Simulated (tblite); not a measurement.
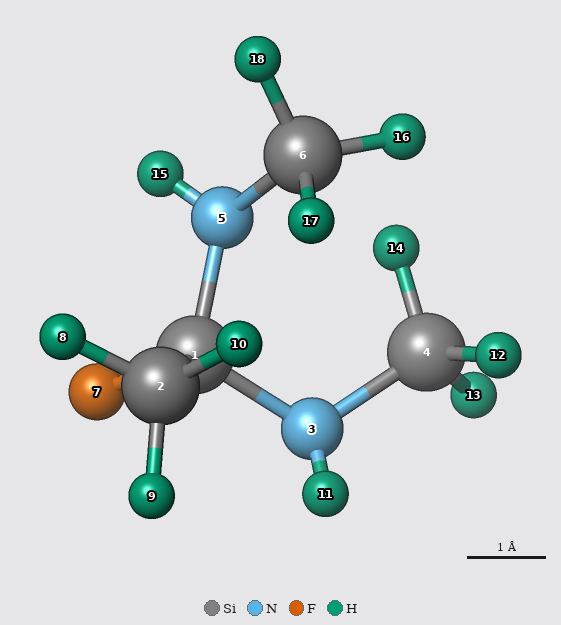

**Figure 1.** The input geometry (ball-and-stick view, seen at a tilt; atoms are numbered from 1 in the order of the input).

## Run report: Si4N2H11F, geometry relaxation (part 1 of 2)

- system: Si4N2H11F, SMILES F[Si]([SiH3])(N[SiH3])N[SiH3]
- method: GFN2-xTB geometry optimisation, gas phase (tblite 0.8.0)

**Input file**
```
{"job": {"kind": "relax", "xc": "GFN2-xTB", "basis": "xTB"}, "charge": 0, "multiplicity": 1}
Si    -0.426650    -0.189825     1.186377
Si    -2.088260     1.195218     1.629357
N      1.054054     0.334149     2.162580
Si     2.488919     0.928444     1.203827
N      0.017310    -0.111597    -0.575840
Si     0.052546     1.553783    -1.324633
F     -0.831426    -1.729909     1.608574
H     -3.270790     0.684888     0.972218
H     -2.314927     1.241075     3.044529
H     -1.803480     2.489772     1.133951
H      0.856967     0.827979     3.017795
H      2.550472     2.345810     1.291288
H      3.678433     0.374549     1.742403
H      2.348303     0.530873    -0.152497
H     -0.406970    -0.838332    -1.166711
H      1.381070     1.947568    -1.542342
H     -0.571496     2.487040    -0.450699
H     -0.657790     1.567487    -2.562590
```

The first line tells a small driver script what to run in tblite; the rest is the geometry in Å.

Run as:
```bash
OMP_NUM_THREADS=1 python <driver script> task.json out
```

**Log**
```
step      E/eV     max force
  0    -631.54855    2.792
  1    -631.93470    1.279
  2    -632.11629    0.856
  3    -632.16841    0.694
  4    -632.28946    0.873
  5    -632.37356    0.953
  6    -632.48734    1.056
  7    -632.54407    0.562
  8    -632.58125    0.458
  9    -632.61648    0.498
 10    -632.65695    0.742
 11    -632.69445    0.627
 12    -632.72397    0.429
 13    -632.74931    0.293
 14    -632.76924    0.419
 15    -632.78506    0.387
 16    -632.79627    0.295
 17    -632.80370    0.258
 18    -632.81099    0.289
 19    -632.82432    0.349
 20    -632.83852    0.247
 21    -632.84919    0.263
 22    -632.85801    0.223
 23    -632.86569    0.245
 24    -632.87059    0.136
 25    -632.87423    0.137
 26    -632.87766    0.156
 27    -632.88124    0.197
 28    -632.88463    0.147
 29    -632.88695    0.111
 30    -632.88855    0.095
 31    -632.89041    0.143
 32    -632.89249    0.135
 33    -632.89416    0.075
 34    -632.89534    0.077
 35    -632.89635    0.105
 36    -632.89740    0.112
 37    -632.89850    0.075
 38    -632.89949    0.061
 39    -632.90030    0.091
 40    -632.90094    0.076
 41    -632.90138    0.049
 42    -632.90168    0.046
 43    -632.90201    0.044
 44    -632.90247    0.061
 45    -632.90297    0.066
 46    -632.90331    0.040
 47    -632.90349    0.027
 48    -632.90364    0.030
 49    -632.90388    0.035
 50    -632.90423    0.055
 51    -632.90460    0.059
 52    -632.90488    0.043
 53    -632.90509    0.034
 54    -632.90530    0.029
 55    -632.90555    0.044
 56    -632.90587    0.056
 57    -632.90629    0.070
 58    -632.90677    0.073
 59    -632.90717    0.046
 60    -632.90742    0.041
 61    -632.90761    0.036
 62    -632.90783    0.036
 63    -632.90814    0.044
 64    -632.90854    0.042
 65    -632.90886    0.029
 66    -632.90904    0.026
 67    -632.90915    0.028
 68    -632.90930    0.028
 69    -632.90953    0.033
 70    -632.90986    0.036
 71    -632.91019    0.040
 72    -632.91046    0.036
 73    -632.91068    0.032
 74    -632.91094    0.041
 75    -632.91137    0.054
 76    -632.91199    0.058
 77    -632.91257    0.052
 78    -632.91300    0.036
 79    -632.91326    0.042
 80    -632.91344    0.040
 81    -632.91365    0.057
 82    -632.91392    0.036
 83    -632.91431    0.034
 84    -632.91470    0.046
 85    -632.91490    0.048
 86    -632.91525    0.040
 87    -632.91552    0.047
 88    -632.91591    0.061
 89    -632.91636    0.066
 90    -632.91683    0.058
 91    -632.91721    0.049
 92    -632.91746    0.044
 93    -632.91767    0.050
 94    -632.91793    0.058
 95    -632.91821    0.049
 96    -632.91846    0.052
 97    -632.91875    0.049
 98    -632.91913    0.038
 99    -632.91940    0.041
100    -632.91972    0.041
101    -632.91998    0.044
102    -632.92025    0.036
103    -632.92054    0.043
104    -632.92079    0.029
105    -632.92092    0.034
106    -632.92099    0.031
107    -632.92105    0.036
108    -632.92113    0.035
109    -632.92125    0.031
110    -632.92132    0.035
111    -632.92137    0.025
112    -632.92142    0.016
113    -632.92147    0.014
114    -632.92152    0.019
115    -632.92156    0.017
116    -632.92160    0.013
117    -632.92165    0.015
118    -632.92170    0.018
119    -632.92178    0.026
120    -632.92188    0.025
121    -632.92197    0.020
122    -632.92205    0.019
123    -632.92213    0.028
124    -632.92223    0.040
125    -632.92235    0.042
126    -632.92250    0.031
127    -632.92265    0.033
128    -632.92283    0.038
129    -632.92306    0.054
130    -632.92342    0.069
131    -632.92361    0.082
132    -632.92408    0.050
133    -632.92440    0.049
134    -632.92495    0.058
135    -632.92557    0.061
136    -632.92617    0.078
137    -632.92669    0.053
138    -632.92707    0.151
139    -632.92787    0.060
140    -632.92897    0.091
141    -632.92970    0.101
142    -632.93037    0.098
143    -632.93131    0.078
144    -632.93242    0.058
145    -632.93301    0.047
146    -632.93338    0.057
147    -632.93380    0.063
148    -632.93437    0.063
149    -632.93522    0.082
150    -632.93625    0.068
151    -632.93725    0.117
152    -632.93848    0.075
153    -632.93961    0.071
154    -632.94027    0.078
155    -632.94082    0.053
156    -632.94153    0.057
157    -632.94261    0.069
158    -632.94374    0.114
159    -632.94385    0.167
160    -632.94569    0.081
161    -632.94658    0.064
162    -632.94858    0.105
163    -632.95011    0.155
164    -632.95213    0.190
165    -632.95353    0.135
166    -632.95493    0.099
167    -632.95559    0.079
168    -632.95659    0.097
169    -632.95849    0.115
170    -632.96001    0.118
171    -632.96118    0.143
172    -632.96246    0.075
173    -632.96317    0.066
174    -632.96392    0.082
175    -632.96452    0.070
176    -632.96508    0.070
177    -632.96558    0.071
178    -632.96607    0.077
179    -632.96658    0.070
180    -632.96711    0.061
181    -632.96760    0.059
182    -632.96802    0.069
183    -632.96839    0.061
184    -632.96874    0.048
185    -632.96910    0.077
186    -632.96957    0.085
187    -632.97012    0.077
188    -632.97071    0.052
189    -632.97105    0.039
190    -632.97135    0.049
191    -632.97163    0.045
192    -632.97193    0.045
193    -632.97224    0.055
194    -632.97261    0.069
195    -632.97314    0.082
196    -632.97353    0.061
197    -632.97383    0.041
198    -632.97399    0.041
199    -632.97415    0.042
200    -632.97435    0.041
201    -632.97435    0.041
202    -632.97850    0.045
203    -632.97929    0.120
204    -632.97962    0.054
205    -632.98031    0.044
206    -632.98063    0.043
207    -632.98084    0.024
208    -632.98100    0.009
209    -632.98110    0.021
210    -632.98113    0.008
211    -632.98114    0.013
212    -632.98115    0.003
```

**Trajectory as extended XYZ (Å, eV, eV/Å), 12 of the 28 frames kept, from step=0 to step=212**
```
18
Properties=species:S:1:pos:R:3:forces:R:3 step=0 energy=-631.54855
Si   -0.4266   -0.1898    1.1864    2.7410  -0.4170  -0.3320
Si   -2.0883    1.1952    1.6294   -0.8690  -0.4330   0.3380
N     1.0541    0.3341    2.1626   -0.1590  -0.2510  -2.5440
Si    2.4889    0.9284    1.2038   -1.7060  -0.8680   1.3490
N     0.0173   -0.1116   -0.5758   -0.9210   0.9360   0.5020
Si    0.0525    1.5538   -1.3246   -0.5720  -2.2600   0.6090
F    -0.8314   -1.7299    1.6086    0.4450   0.5870  -0.3960
H    -3.2708    0.6849    0.9722   -0.5070   0.0450  -0.1150
H    -2.3149    1.2411    3.0445   -0.2590   0.1870   0.6450
H    -1.8035    2.4898    1.1340   -0.0720   1.0650  -0.0630
H     0.8570    0.8280    3.0178    0.0000  -0.0680  -0.0480
H     2.5505    2.3458    1.2913   -0.0170   1.0530   0.1220
H     3.6784    0.3745    1.7424    0.7750  -0.4680   0.5510
H     2.3483    0.5309   -0.1525    0.1280  -0.3700  -0.5000
H    -0.4070   -0.8383   -1.1667    0.3760   0.5470   0.5220
H     1.3811    1.9476   -1.5423    1.2590   0.3400  -0.3190
H    -0.5715    2.4870   -0.4507   -0.2170   0.5930   0.3480
H    -0.6578    1.5675   -2.5626   -0.4230  -0.2180  -0.6690
18
Properties=species:S:1:pos:R:3:forces:R:3 step=16 energy=-632.79627
Si   -0.4201   -0.0428    1.1462    0.0030  -0.0220  -0.0370
Si   -2.2465    1.2034    1.7778   -0.1190   0.0460   0.0270
N     1.0595    0.4180    1.9165   -0.0420  -0.0120   0.1040
Si    2.5861    0.8960    1.2599    0.0250  -0.0320   0.0680
N    -0.3110    0.0820   -0.5738    0.0990  -0.1030  -0.0270
Si    0.0005    1.5252   -1.4644   -0.0320   0.0080  -0.0670
F    -0.4783   -1.6611    1.3311   -0.1470   0.0450   0.0710
H    -3.4855    0.7716    1.1076    0.0840  -0.0310   0.0850
H    -2.5499    1.2627    3.2192    0.0640  -0.1280  -0.0480
H    -2.0984    2.6206    1.4039    0.0370  -0.0580   0.0220
H     1.0127    0.5373    2.9181   -0.0860  -0.0690  -0.0810
H     2.6310    2.3483    1.3602    0.0720   0.2710  -0.0940
H     3.6572    0.3321    2.0708    0.0900  -0.1170   0.1700
H     2.7018    0.4006   -0.0979    0.0100  -0.0420  -0.1130
H    -0.1935   -0.7865   -1.0798    0.0110   0.1570   0.1520
H     1.4108    1.8069   -1.7436    0.0610  -0.0550  -0.0690
H    -0.4961    2.6055   -0.6192   -0.0870   0.0660  -0.0670
H    -0.7240    1.3192   -2.7150   -0.0420   0.0760  -0.0980
18
Properties=species:S:1:pos:R:3:forces:R:3 step=40 energy=-632.90094
Si   -0.4315    0.0798    1.1015    0.0340   0.0070  -0.0250
Si   -2.2731    1.2065    1.8542   -0.0700   0.0190   0.0230
N     1.0589    0.4505    1.9022    0.0030  -0.0310   0.0110
Si    2.6396    0.8856    1.3388   -0.0170  -0.0090   0.0020
N    -0.2587    0.1730   -0.6124   -0.0040   0.0020   0.0120
Si   -0.0257    1.5466   -1.6335    0.0100  -0.0100   0.0030
F    -0.6447   -1.5178    1.3446    0.0060   0.0000  -0.0310
H    -3.5156    0.7242    1.2369    0.0210   0.0190   0.0040
H    -2.4733    1.0456    3.3028    0.0200   0.0050   0.0020
H    -2.2221    2.6543    1.6136    0.0170  -0.0190   0.0040
H     0.9989    0.3769    2.9049   -0.0140   0.0120   0.0410
H     2.7511    2.3485    1.2817   -0.0140   0.0220  -0.0270
H     3.5830    0.3504    2.3248    0.0050  -0.0030   0.0070
H     2.8642    0.2954    0.0225    0.0020  -0.0020   0.0010
H    -0.0556   -0.7132   -1.0467   -0.0010  -0.0190  -0.0160
H     1.3897    1.7407   -1.9676    0.0170   0.0090  -0.0200
H    -0.5335    2.7004   -0.8953   -0.0230   0.0010   0.0070
H    -0.7954    1.2917   -2.8553    0.0070  -0.0020   0.0010
18
Properties=species:S:1:pos:R:3:forces:R:3 step=56 energy=-632.90587
Si   -0.4296    0.0764    1.0941    0.0130  -0.0150  -0.0400
Si   -2.2605    1.2057    1.8719    0.0020   0.0100   0.0130
N     1.0521    0.4206    1.9221   -0.0040  -0.0040   0.0000
Si    2.6232    0.8771    1.3507   -0.0020   0.0060   0.0010
N    -0.2285    0.1831   -0.6164   -0.0120   0.0090  -0.0360
Si   -0.0169    1.5492   -1.6526   -0.0010   0.0160   0.0050
F    -0.6578   -1.5261    1.2850    0.0060  -0.0140   0.0170
H    -3.5132    0.7500    1.2621   -0.0160  -0.0070  -0.0040
H    -2.4329    1.0339    3.3219   -0.0030  -0.0060   0.0160
H    -2.1940    2.6538    1.6498    0.0170   0.0210  -0.0060
H     0.9744    0.3965    2.9266   -0.0140  -0.0060  -0.0020
H     2.6986    2.3397    1.2376   -0.0010   0.0200  -0.0090
H     3.5726    0.3922    2.3566    0.0000   0.0060   0.0040
H     2.8605    0.2569    0.0513    0.0080  -0.0200  -0.0030
H    -0.0496   -0.7074   -1.0541    0.0070   0.0050   0.0030
H     1.3959    1.7698   -1.9980   -0.0450  -0.0060   0.0200
H    -0.5553    2.6927   -0.9148    0.0130  -0.0160  -0.0270
H    -0.7828    1.2747   -2.8761    0.0310   0.0050   0.0470
```
